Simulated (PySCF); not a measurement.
**C2H6BBr3Se: density, localisation and related maps**

```xyz
13

C     1.6952   -0.5500    0.1728
Se    0.0026   -0.1367    1.0417
C    -0.1716    1.7180    0.4759
B    -1.5491   -1.2016   -0.5478
Br   -3.2457   -0.5321    0.1043
Br   -0.9568   -0.4869   -2.2449
Br   -1.1540   -3.0720   -0.2354
H     1.6319   -0.3090   -0.8881
H     2.4814    0.0303    0.6496
H     1.8853   -1.6133    0.3090
H    -1.1482    2.0731    0.8004
H    -0.0871    1.7794   -0.6088
H     0.6116    2.3015    0.9536
```

Geometry: GFN2-xTB.

Method: mPW1PW91/pcSseg-1, SCF density, in a chloroform solvent model, non-relativistic in PySCF.

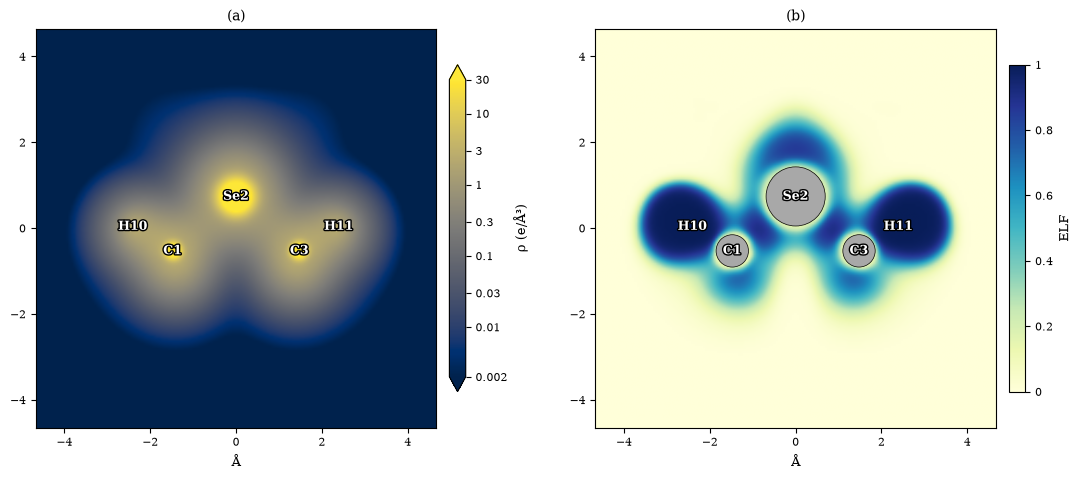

Figure 1. (a) electron density; (b) electron localisation function on the plane of atoms C1, Se2 and C3. Grey discs cover the atomic cores in the ELF map.

**Read the bonding off the picture.**

The section cuts through C, Se and H sites. C–Se (1.95 Å): the density is about 1 e/Å³ at the midpoint; the ELF peaks at about 0.90 between the atoms; localised, covalent bonding. C–H (1.09 Å): ρ at the midpoint is about 2 e/Å³; the ELF climbs to about 1 towards the hydrogen, as it does in any bond to H: an ordinary covalent bond to hydrogen. The ELF also peaks beside Se2, away from the bonds: lone-pair regions.

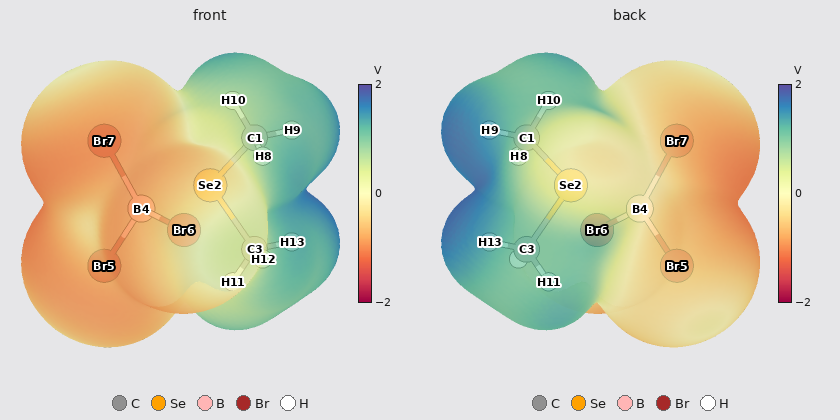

Figure 2. The electrostatic potential painted on the density surface at 0.002 e/bohr³, seen from the front and from behind; the colour scale runs from red (negative) to blue (positive).

**Describe the electrostatic potential map.**

The most negative region (about −1.1 V, or −25 kcal/mol for a unit charge) lies over Br5 and Br7, the most positive (about +1.8 V, or +42 kcal/mol for a unit charge) over C1, C3, H9 and H13. Br6 shows a σ-hole: about +0.3 V, or +7 kcal/mol for a unit charge at the tip opposite its bond, against about −0.5 V, or −12 kcal/mol for a unit charge on its flanks.

Timing: the mPW1PW91/pcSseg-1 NMR shielding run behind this (13 atoms in its input) took 91 s of wall time on one thread of Arm Neoverse V1, with a peak memory of 1.3 GiB. The host was shared, so the time is rough.
